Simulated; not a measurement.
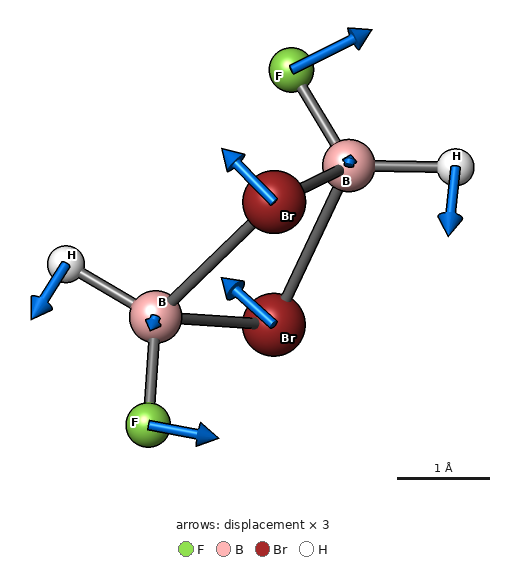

This is a relaxation of B2H2Br2F2. The starting structure is drawn; blue arrows show the displacements, magnified 3 times. The two geometries are superimposed by the best rigid fit.

The picture is a ball-and-stick view, seen from a free direction.

The start comes from GFN2-xTB.

Theory: RKS PBE0-D4/def2-TZVP.

Input
```yaml
crystal:
  periodic: [false, false, false]
  atoms:
    - {symbol: F, position_ang: [0.884620, -1.038240, 1.643330]}
    - {symbol: B, position_ang: [1.101360, 0.021470, 0.885110]}
    - {symbol: Br, position_ang: [0.948400, -0.584120, -1.146140]}
    - {symbol: B, position_ang: [-1.087690, -0.025760, -0.869030]}
    - {symbol: F, position_ang: [-1.487640, 0.733260, -1.866850]}
    - {symbol: Br, position_ang: [-0.682460, 1.173220, 0.842160]}
    - {symbol: H, position_ang: [2.047960, 0.682000, 1.076330]}
    - {symbol: H, position_ang: [-1.724550, -0.961830, -0.564920]}
basis:
  gaussian: {orbitals: def2-TZVP}
hamiltonian: {xc: pbe0, dispersion: d4}
relax: {f_tol: 0.005, max_steps: 150}
```

Launched with:
```bash
dft run in.yaml --threads 4 --pin off --events-out ev --progress --plain --max-ram 11315MiB
```

What did the optimiser do to the structure, and how much energy did it gain?

Answer. The atom that moves furthest after the best rigid fit is F1 (0.34 Å). By element the largest moves are F 0.34 Å, Br 0.29 Å, H 0.29 Å, B 0.06 Å. Some distances before and after: B2–Br6 2.124 → 2.149 Å, B2–Br3 2.125 → 2.149 Å, B2–H7 1.170 → 1.188 Å, B4–F5 1.316 → 1.324 Å. Among the angles between lasting bonds that change: Br3–B2–H7 112.0° → 108.2°, F1–B2–H7 119.5° → 122.0°, B2–Br6–B4 82.6° → 84.8°. Over 15 geometry steps the energy falls by 1.20 kcal/mol. Largest force component: 0.44 eV/Å at the start, 0.0042 eV/Å at the end. The forces were under the threshold at step 7 (counted from 0), but the run went on from there. The run took 34 s on 4 threads of AMD EPYC 9R45 96-Core (shared host).
